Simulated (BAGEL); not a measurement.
**SOF2 (thionyl fluoride) at HF/STO-3G (density fitting with qzvpp-jkfit)**

What is the vertical singlet–triplet gap of SOF2 (thionyl fluoride) at HF/STO-3G (density fitting with qzvpp-jkfit)? 

The results are computed with BAGEL 1.2.2.

16 further runs of the same task are left out: 1 that didn't finish, 15 set aside as unsound or not needed.

**1. Starting point**

SOF2: 4 atoms, total charge 0, spin state singlet. As SMILES, `O=S(F)F`. The coordinates come from a PBE0-D4/def2-TZVP relaxation.

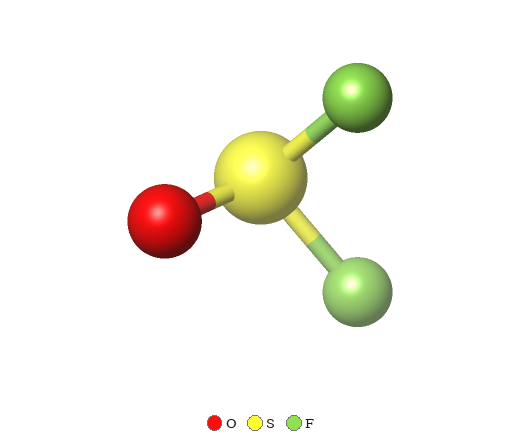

Viewed from a chosen angle; oxygen red, sulfur yellow, fluorine green.

**2. The energy at HF/STO-3G (density fitting with qzvpp-jkfit)**

input.json

```json
{ "bagel": [

{
  "title": "molecule",
  "basis": "sto-3g",
  "df_basis": "qzvpp-jkfit",
  "angstrom": true,
  "geometry": [
    { "atom": "O", "xyz": [       0.932400,       0.066600,      -1.017800 ] },
    { "atom": "S", "xyz": [      -0.151300,      -0.426200,      -0.245700 ] },
    { "atom": "F", "xyz": [      -1.124400,       0.804200,       0.000400 ] },
    { "atom": "F", "xyz": [       0.343300,      -0.444600,       1.263100 ] }
  ]
},

{
  "title": "hf"
},

{
  "title": "print",
  "file": "orbitals.molden",
  "orbitals": true
}

]}
```

On the command line:

```console
$ BAGEL_NUM_THREADS=1 BAGEL input.json > input.out
```

What it wrote:

```text
* using 1 threads per process

  ===============================================================
  ===============================================================

  *** Geometry ***

  { "atom" : "O", "xyz" : [      1.761981,      0.125856,     -1.923363 ] },
  { "atom" : "S", "xyz" : [     -0.285916,     -0.805401,     -0.464306 ] },
  { "atom" : "F", "xyz" : [     -2.124808,      1.519718,      0.000756 ] },
  { "atom" : "F", "xyz" : [      0.648743,     -0.840172,      2.386913 ] },

  Number of auxiliary basis functions:      359

  Since a DF basis is specified, we compute 2- and 3-index integrals:
    o Being stored without compression. Storage requirement is 0.002 GB

  Number of basis functions:       24
  Number of electrons      :       42

    * METHOD: MOLECULE                             0.05

  *** RHF ***

  === Nuclear Repulsion ===
   193.9295171332

      * DIIS with orbital gradients will be used.

  === RHF iteration (sto-3g) ===
      0       -662.64941491          0.02953589           0.01
      1       -662.80659523          0.01315878           0.01
      2       -662.83655583          0.00348883           0.01
      3       -662.83951782          0.00098581           0.01
      4       -662.84012798          0.00020626           0.01
      5       -662.84014909          0.00004525           0.01
      6       -662.84015016          0.00001200           0.01
      7       -662.84015026          0.00000290           0.01
      8       -662.84015026          0.00000099           0.01
      9       -662.84015026          0.00000028           0.01
     10       -662.84015026          0.00000010           0.01
     11       -662.84015026          0.00000004           0.01
     12       -662.84015026          0.00000001           0.01
    * SCF iteration converged.

    * Permanent dipole moment:
           (    0.688454,     0.589184,    -0.217343) a.u.

    * METHOD: HF                                   0.11

    * METHOD: PRINT                                0.00

  ===============================================================
```

It took 0.44 s on 1 thread of Intel Xeon 6975P-C (Granite Rapids), shared host.

**3. The triplet, same level**

calc.json

```json
{ "bagel" : [

{
  "title" : "molecule",
  "basis" : "sto-3g",
  "df_basis" : "qzvpp-jkfit",
  "angstrom" : true,
  "geometry" : [
    { "atom" : "O", "xyz" : [       0.932400,       0.066600,      -1.017800 ] },
    { "atom" : "S", "xyz" : [      -0.151300,      -0.426200,      -0.245700 ] },
    { "atom" : "F", "xyz" : [      -1.124400,       0.804200,       0.000400 ] },
    { "atom" : "F", "xyz" : [       0.343300,      -0.444600,       1.263100 ] }
  ]
},

{ "title" : "uhf", "nopen" : 2 },

{ "title" : "print", "file" : "orbitals.molden", "orbitals" : true }

]}
```

On the command line:

```console
$ BAGEL_NUM_THREADS=1 BAGEL calc.json > calc.out
```

What it wrote:

```text
* using 1 threads per process

  ===============================================================
  ===============================================================

  *** Geometry ***

  { "atom" : "O", "xyz" : [      1.761981,      0.125856,     -1.923363 ] },
  { "atom" : "S", "xyz" : [     -0.285916,     -0.805401,     -0.464306 ] },
  { "atom" : "F", "xyz" : [     -2.124808,      1.519718,      0.000756 ] },
  { "atom" : "F", "xyz" : [      0.648743,     -0.840172,      2.386913 ] },

  Number of auxiliary basis functions:      359

  Since a DF basis is specified, we compute 2- and 3-index integrals:
    o Being stored without compression. Storage requirement is 0.002 GB

  Number of basis functions:       24
  Number of electrons      :       42

    * METHOD: MOLECULE                             0.05

  *** Open-shell HF ***

  === Nuclear Repulsion ===
   193.9295171332

      * DIIS with orbital gradients will be used.

  === UHF iteration (sto-3g) ===
      0       -662.48606453          0.04516574           0.01
      1       -662.64030827          0.01540972           0.01
      2       -662.66582255          0.00631155           0.01
      3       -662.67490055          0.00460353           0.01
      4       -662.68343804          0.00213905           0.01
      5       -662.68501244          0.00127365           0.01
      6       -662.68573488          0.00062874           0.01
      7       -662.68592260          0.00015103           0.01
      8       -662.68593099          0.00005455           0.01
      9       -662.68593208          0.00002436           0.01
     10       -662.68593233          0.00000822           0.01
     11       -662.68593236          0.00000239           0.01
     12       -662.68593237          0.00000127           0.01
     13       -662.68593237          0.00000097           0.01
     14       -662.68593237          0.00000092           0.01
     15       -662.68593237          0.00000094           0.01
     16       -662.68593237          0.00000090           0.01
     17       -662.68593236          0.00000076           0.01
     18       -662.68593236          0.00000039           0.01
     19       -662.68593236          0.00000017           0.01
     20       -662.68593236          0.00000008           0.01
     21       -662.68593236          0.00000003           0.01
     22       -662.68593236          0.00000002           0.01
     23       -662.68593236          0.00000001           0.01
     24       -662.68593236          0.00000001           0.01
    * SCF iteration converged.

    * S^2 (UHF) is 2.0757

    * Permanent dipole moment:
           (    0.078867,     0.259741,     0.165253) a.u.

    * METHOD: UHF                                  0.33

    * METHOD: PRINT                                0.00

  ===============================================================
```

It took 0.64 s on 1 thread of Intel Xeon 6975P-C (Granite Rapids), shared host.

**4. What came out**

At HF/STO-3G (density fitting with qzvpp-jkfit):

| quantity | value |
| --- | --- |
| singlet: total energy | -662.84015 Eh |
| singlet: dipole moment | 2.37 D |
| singlet: HOMO energy | -7.81 eV |
| singlet: LUMO energy | 9.02 eV |
| singlet: HOMO–LUMO gap | 16.83 eV |
| triplet: total energy | -662.68593 Eh |
| triplet: dipole moment | 0.81 D |
| triplet: ⟨S²⟩ | 2.076 |
| vertical energy of the triplet above the singlet | 4.196 eV |

**Reading.** At this shape the triplet lies 4.20 eV (405 kJ/mol) above the singlet. In a minimal basis such a difference can be off by several eV, whatever the method.
